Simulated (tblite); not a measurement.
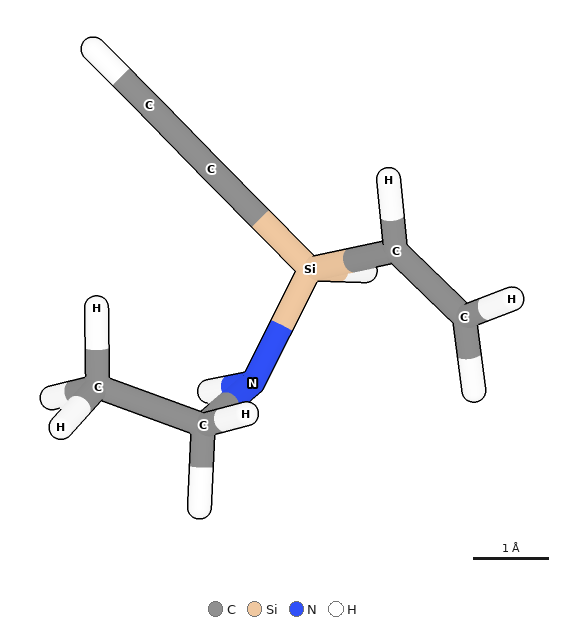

*The structure as given in the input (stick view, seen at a tilt).*

# Run report: C6H11NSi, geometry relaxation

System: C6H11NSi, SMILES C#C[Si@@H](C=C)NCC.
Method: GFN2-xTB geometry optimisation, gas phase (tblite 0.8.0).

Input file
```
{"job": {"xc": "GFN2-xTB", "basis": "xTB", "kind": "relax"}, "charge": 0, "multiplicity": 1}
C     -0.161000     2.229600    -2.385200
C      0.242400     1.255900    -1.840300
Si     0.898800    -0.280800    -0.963600
C      2.120400     0.126400     0.323100
C      2.614200    -0.721000     1.261000
N     -0.419400    -1.135600    -0.291500
C     -1.193200    -0.775600     0.887500
C     -2.253300     0.278800     0.619900
H     -0.535200     3.099800    -2.873900
H      1.486600    -1.188500    -1.959800
H      2.455600     1.147500     0.308800
H      2.299700    -1.762400     1.317000
H      3.341300    -0.375300     1.990000
H     -1.041600    -1.389300    -1.046700
H     -0.551600    -0.443100     1.716900
H     -1.698900    -1.686200     1.256400
H     -2.920000    -0.030900    -0.197600
H     -1.816900     1.234400     0.356900
H     -2.877500     0.425400     1.513700
```

The first line tells a small driver script what to run in tblite; the rest is the geometry in Å.

Launch command:
```bash
OMP_NUM_THREADS=1 python <driver script> task.json out
```

Output
```
step      E/eV     max force
  0    -625.64441    2.649
  1    -625.60248    5.366
  2    -625.75163    1.082
  3    -625.76325    1.241
  4    -625.78387    0.446
  5    -625.81096    0.651
  6    -625.83144    0.725
  7    -625.84377    0.311
  8    -625.84904    0.190
  9    -625.85396    0.302
 10    -625.85776    0.305
 11    -625.86028    0.140
 12    -625.86198    0.120
 13    -625.86381    0.243
 14    -625.86610    0.303
 15    -625.86818    0.205
 16    -625.86951    0.074
 17    -625.87045    0.089
 18    -625.87152    0.167
 19    -625.87275    0.166
 20    -625.87385    0.084
 21    -625.87475    0.057
 22    -625.87572    0.141
 23    -625.87710    0.198
 24    -625.87884    0.177
 25    -625.88040    0.086
 26    -625.88150    0.075
 27    -625.88251    0.107
 28    -625.88375    0.134
 29    -625.88517    0.110
 30    -625.88638    0.079
 31    -625.88714    0.061
 32    -625.88764    0.072
 33    -625.88812    0.061
 34    -625.88860    0.059
 35    -625.88901    0.043
 36    -625.88936    0.045
 37    -625.88969    0.042
 38    -625.89006    0.048
 39    -625.89046    0.049
 40    -625.89084    0.052
 41    -625.89116    0.042
 42    -625.89143    0.036
 43    -625.89143    0.036
 44    -625.89154    0.028
 45    -625.89164    0.142
 46    -625.89174    0.078
 47    -625.89180    0.032
 48    -625.89186    0.014
 49    -625.89197    0.047
 50    -625.89204    0.034
 51    -625.89212    0.024
 52    -625.89221    0.027
 53    -625.89230    0.036
 54    -625.89238    0.025
 55    -625.89247    0.025
 56    -625.89257    0.029
 57    -625.89269    0.041
 58    -625.89280    0.034
 59    -625.89290    0.025
 60    -625.89301    0.029
 61    -625.89315    0.044
 62    -625.89332    0.046
 63    -625.89345    0.026
 64    -625.89356    0.025
 65    -625.89364    0.028
 66    -625.89372    0.027
 67    -625.89378    0.018
 68    -625.89382    0.013
 69    -625.89386    0.019
 70    -625.89391    0.027
 71    -625.89398    0.027
 72    -625.89405    0.027
 73    -625.89411    0.019
 74    -625.89417    0.019
 75    -625.89422    0.020
 76    -625.89428    0.022
 77    -625.89434    0.021
 78    -625.89441    0.023
 79    -625.89449    0.028
 80    -625.89458    0.025
 81    -625.89466    0.024
 82    -625.89473    0.027
 83    -625.89479    0.028
 84    -625.89487    0.026
 85    -625.89497    0.030
 86    -625.89509    0.030
 87    -625.89520    0.024
 88    -625.89529    0.022
 89    -625.89537    0.025
 90    -625.89543    0.022
 91    -625.89551    0.020
 92    -625.89560    0.026
 93    -625.89572    0.025
 94    -625.89583    0.027
 95    -625.89595    0.027
 96    -625.89606    0.033
 97    -625.89618    0.031
 98    -625.89629    0.025
 99    -625.89636    0.023
100    -625.89641    0.026
101    -625.89646    0.020
102    -625.89653    0.013
103    -625.89657    0.012
104    -625.89661    0.013
105    -625.89664    0.015
106    -625.89669    0.017
107    -625.89675    0.016
108    -625.89680    0.015
109    -625.89684    0.017
110    -625.89688    0.025
111    -625.89693    0.041
112    -625.89703    0.029
113    -625.89720    0.047
114    -625.89732    0.035
115    -625.89743    0.027
116    -625.89755    0.031
117    -625.89766    0.038
118    -625.89774    0.027
119    -625.89779    0.020
120    -625.89786    0.023
121    -625.89799    0.046
122    -625.89807    0.037
123    -625.89812    0.014
124    -625.89816    0.013
125    -625.89820    0.024
126    -625.89824    0.025
127    -625.89827    0.017
128    -625.89831    0.013
129    -625.89835    0.021
130    -625.89839    0.024
131    -625.89842    0.017
132    -625.89846    0.014
133    -625.89849    0.013
134    -625.89852    0.015
135    -625.89853    0.011
136    -625.89855    0.008
137    -625.89856    0.008
138    -625.89857    0.009
139    -625.89858    0.007
140    -625.89859    0.010
141    -625.89862    0.017
142    -625.89865    0.020
143    -625.89869    0.017
144    -625.89871    0.012
145    -625.89873    0.012
146    -625.89875    0.020
147    -625.89879    0.026
148    -625.89885    0.028
149    -625.89892    0.023
150    -625.89898    0.015
151    -625.89902    0.018
152    -625.89906    0.022
153    -625.89911    0.019
154    -625.89915    0.012
155    -625.89918    0.013
156    -625.89920    0.017
157    -625.89922    0.014
158    -625.89924    0.008
159    -625.89926    0.008
160    -625.89927    0.012
161    -625.89928    0.011
162    -625.89930    0.008
163    -625.89931    0.011
164    -625.89933    0.011
165    -625.89935    0.009
166    -625.89935    0.007
167    -625.89936    0.007
168    -625.89937    0.007
169    -625.89938    0.006
170    -625.89939    0.006
171    -625.89939    0.006
172    -625.89940    0.010
173    -625.89942    0.008
174    -625.89942    0.027
175    -625.89943    0.014
176    -625.89944    0.007
177    -625.89944    0.005
178    -625.89945    0.005
179    -625.89946    0.007
180    -625.89947    0.005
181    -625.89947    0.006
182    -625.89948    0.005
183    -625.89949    0.006
184    -625.89949    0.005
185    -625.89950    0.005
186    -625.89950    0.006
187    -625.89951    0.004
```

Trajectory as extended XYZ (Å, eV, eV/Å), 6 of the 12 frames kept, from step=0 to step=187
```
19
Properties=species:S:1:pos:R:3:forces:R:3 step=0 energy=-625.64441
C    -0.1610    2.2296   -2.3852   -0.7790   1.8320  -1.0140
C     0.2424    1.2559   -1.8403    1.0500  -1.6930   1.0180
Si    0.8988   -0.2808   -0.9636   -0.6700   0.1340  -1.3090
C     2.1204    0.1264    0.3231    1.3060  -0.8380   2.1470
C     2.6142   -0.7210    1.2610   -0.5910   1.0520  -1.1160
N    -0.4194   -1.1356   -0.2915   -0.5360  -0.0770   0.4020
C    -1.1932   -0.7756    0.8875   -0.0590  -0.4140   0.1760
C    -2.2533    0.2788    0.6199   -0.6890   0.0970   0.1130
H    -0.5352    3.0998   -2.8739    0.1340  -0.3740   0.2010
H     1.4866   -1.1885   -1.9598   -0.0720   0.0130  -0.0960
H     2.4556    1.1475    0.3088    0.3100   0.2210   0.2260
H     2.2997   -1.7624    1.3170    0.1150   0.4480  -0.0350
H     3.3413   -0.3753    1.9900   -0.1510  -0.1970  -0.1260
H    -1.0416   -1.3893   -1.0467   -0.2660  -0.3090   0.1930
H    -0.5516   -0.4431    1.7169    0.1850  -0.0110  -0.4810
H    -1.6989   -1.6862    1.2564    0.0810   0.0670  -0.1650
H    -2.9200   -0.0309   -0.1976    0.2500   0.0490   0.2010
H    -1.8169    1.2344    0.3569    0.1620   0.0630  -0.0890
H    -2.8775    0.4254    1.5137    0.2200  -0.0630  -0.2470
19
Properties=species:S:1:pos:R:3:forces:R:3 step=34 energy=-625.88860
C    -0.0955    2.3020   -2.3720    0.0010   0.0110   0.0060
C     0.2886    1.2975   -1.8344    0.0260  -0.0040   0.0180
Si    0.8248   -0.2863   -1.0135    0.0510  -0.0270   0.0100
C     2.0518    0.1792    0.3455   -0.0070   0.0080  -0.0060
C     2.5222   -0.6709    1.2442    0.0040   0.0010  -0.0040
N    -0.4464   -1.2056   -0.2986    0.0080   0.0120  -0.0110
C    -1.1743   -0.7999    0.8814    0.0210  -0.0260   0.0140
C    -2.2283    0.2762    0.6237    0.0110   0.0000  -0.0120
H    -0.4195    3.1860   -2.8417   -0.0090   0.0210  -0.0080
H     1.3990   -1.1643   -2.0412   -0.0210  -0.0070   0.0080
H     2.4095    1.2026    0.3717   -0.0180  -0.0100  -0.0080
H     2.2113   -1.7040    1.2647   -0.0150   0.0290  -0.0030
H     3.2374   -0.3824    2.0025   -0.0190  -0.0040  -0.0140
H    -1.0285   -1.7367   -0.9290   -0.0310   0.0210  -0.0090
H    -0.4448   -0.4264    1.6029    0.0130   0.0210   0.0200
H    -1.6563   -1.6838    1.3121   -0.0160  -0.0280   0.0230
H    -2.9382   -0.0585   -0.1295   -0.0210  -0.0270   0.0020
H    -1.7548    1.1851    0.2630    0.0330   0.0130  -0.0220
H    -2.7678    0.4995    1.5407   -0.0090  -0.0050  -0.0040
19
Properties=species:S:1:pos:R:3:forces:R:3 step=68 energy=-625.89382
C    -0.0698    2.3162   -2.3408   -0.0010   0.0020  -0.0020
C     0.3155    1.2942   -1.8376   -0.0090   0.0010  -0.0020
Si    0.8279   -0.3055   -1.0316    0.0060  -0.0090   0.0020
C     2.0442    0.1754    0.3281    0.0100   0.0030  -0.0050
C     2.4945   -0.6545    1.2547   -0.0040  -0.0020   0.0040
N    -0.4531   -1.2106   -0.3143   -0.0020   0.0050   0.0040
C    -1.1530   -0.8025    0.8822    0.0010   0.0020   0.0060
C    -2.2244    0.2550    0.6214   -0.0020  -0.0040  -0.0010
H    -0.3940    3.2131   -2.7862    0.0040   0.0120  -0.0040
H     1.3843   -1.1972   -2.0547    0.0010  -0.0020  -0.0090
H     2.4062    1.1968    0.3318    0.0060   0.0060   0.0020
H     2.1711   -1.6823    1.2960   -0.0060  -0.0020   0.0040
H     3.1990   -0.3529    2.0167   -0.0020  -0.0020  -0.0010
H    -1.0746   -1.6887   -0.9511    0.0080  -0.0090   0.0040
H    -0.4124   -0.4056    1.5797    0.0080   0.0030   0.0020
H    -1.6117   -1.6869    1.3400   -0.0100   0.0010  -0.0060
H    -2.9634   -0.1212   -0.0836   -0.0060  -0.0030   0.0020
H    -1.7663    1.1447    0.1953   -0.0080  -0.0020   0.0020
H    -2.7297    0.5218    1.5463    0.0070   0.0000  -0.0010
19
Properties=species:S:1:pos:R:3:forces:R:3 step=119 energy=-625.89779
C    -0.0295    2.3764   -2.3022    0.0050   0.0010  -0.0010
C     0.3225    1.3345   -1.8157    0.0010  -0.0060  -0.0050
Si    0.8313   -0.2912   -1.0587   -0.0040  -0.0130   0.0030
C     2.1068    0.1432    0.2626   -0.0050  -0.0080   0.0030
C     2.4243   -0.6373    1.2830   -0.0040   0.0150  -0.0110
N    -0.4296   -1.1959   -0.3087   -0.0030   0.0060   0.0070
C    -1.1215   -0.7822    0.8906   -0.0020  -0.0010   0.0010
C    -2.2651    0.1938    0.6188    0.0030  -0.0010  -0.0130
H    -0.3250    3.2906   -2.7327   -0.0090   0.0060   0.0060
H     1.3296   -1.1664   -2.1264    0.0060   0.0030   0.0080
H     2.6125    1.0969    0.1646    0.0040  -0.0040   0.0070
H     1.9554   -1.5979    1.4252   -0.0070   0.0040   0.0000
H     3.1578   -0.3584    2.0260    0.0130  -0.0050  -0.0070
H    -1.0420   -1.7161   -0.9205    0.0050   0.0050   0.0050
H    -0.3901   -0.3099    1.5495   -0.0020  -0.0030   0.0010
H    -1.5125   -1.6738    1.3959   -0.0050   0.0030   0.0060
H    -3.0130   -0.2680   -0.0228   -0.0090  -0.0060  -0.0050
H    -1.8795    1.0772    0.1155   -0.0010   0.0150  -0.0010
H    -2.7423    0.4938    1.5487    0.0150  -0.0130  -0.0040
19
Properties=species:S:1:pos:R:3:forces:R:3 step=153 energy=-625.89911
C    -0.0483    2.3891   -2.2449    0.0030   0.0150  -0.0090
C     0.3187    1.3410   -1.7835   -0.0010  -0.0120   0.0020
Si    0.8379   -0.2929   -1.0506   -0.0130   0.0120  -0.0080
C     2.1564    0.1203    0.2336   -0.0060  -0.0080  -0.0040
C     2.4354   -0.6302    1.2867    0.0020   0.0030   0.0060
N    -0.4169   -1.1946   -0.2866    0.0010   0.0020  -0.0040
C    -1.1291   -0.7621    0.8938    0.0030  -0.0020  -0.0020
C    -2.2892    0.1822    0.5836   -0.0010   0.0030  -0.0030
H    -0.3555    3.3091   -2.6552   -0.0020  -0.0090   0.0100
H     1.3132   -1.1638   -2.1323    0.0000   0.0010   0.0000
H     2.7328    1.0245    0.0763   -0.0040   0.0020   0.0000
H     1.8941   -1.5411    1.4861    0.0010  -0.0070   0.0070
H     3.2066   -0.3750    1.9990    0.0050  -0.0020   0.0040
H    -1.0186   -1.7327   -0.8932    0.0050  -0.0040  -0.0010
H    -0.4156   -0.2589    1.5490    0.0030   0.0030  -0.0030
H    -1.5103   -1.6472    1.4180    0.0020   0.0010   0.0060
H    -3.0165   -0.3099   -0.0598    0.0000   0.0010  -0.0020
H    -1.9185    1.0668    0.0709    0.0020  -0.0050   0.0010
H    -2.7864    0.4849    1.5017   -0.0010   0.0030  -0.0010
19
Properties=species:S:1:pos:R:3:forces:R:3 step=187 energy=-625.89951
C    -0.0573    2.3957   -2.2081    0.0020  -0.0010   0.0000
C     0.3109    1.3389   -1.7676   -0.0020   0.0020  -0.0010
Si    0.8357   -0.3005   -1.0518    0.0010   0.0020  -0.0010
C     2.1653    0.1069    0.2234   -0.0010   0.0010   0.0020
C     2.4386   -0.6305    1.2875   -0.0020   0.0010   0.0010
N    -0.4116   -1.2033   -0.2775    0.0010   0.0010  -0.0010
C    -1.1274   -0.7504    0.8930    0.0010   0.0000   0.0000
C    -2.2919    0.1810    0.5608    0.0000   0.0020  -0.0010
H    -0.3694    3.3219   -2.5998    0.0000  -0.0020   0.0010
H     1.3002   -1.1650   -2.1425    0.0010  -0.0030  -0.0020
H     2.7525    1.0016    0.0513   -0.0010  -0.0020   0.0000
H     1.8867   -1.5311    1.5044    0.0020  -0.0010   0.0000
H     3.2164   -0.3740    1.9926   -0.0010  -0.0020  -0.0030
H    -1.0078   -1.7582   -0.8743    0.0010   0.0010   0.0000
H    -0.4167   -0.2279    1.5361    0.0000   0.0010   0.0040
H    -1.5030   -1.6254    1.4377   -0.0010  -0.0010   0.0010
H    -3.0166   -0.3284   -0.0718    0.0010  -0.0010  -0.0010
H    -1.9229    1.0543    0.0281   -0.0030   0.0010  -0.0020
H    -2.7912    0.5039    1.4708    0.0000   0.0000   0.0010
```

Results in brief

| quantity | value |
| --- | --- |
| outcome | converged |
| total energy | −625.8995 eV |
| hardware | 1 CPU thread, shared host |
| wall time | 1.1 s |
| peak memory | 0.21 GiB |

Hardware: one thread of Arm Neoverse V2. The machine was shared with other jobs.
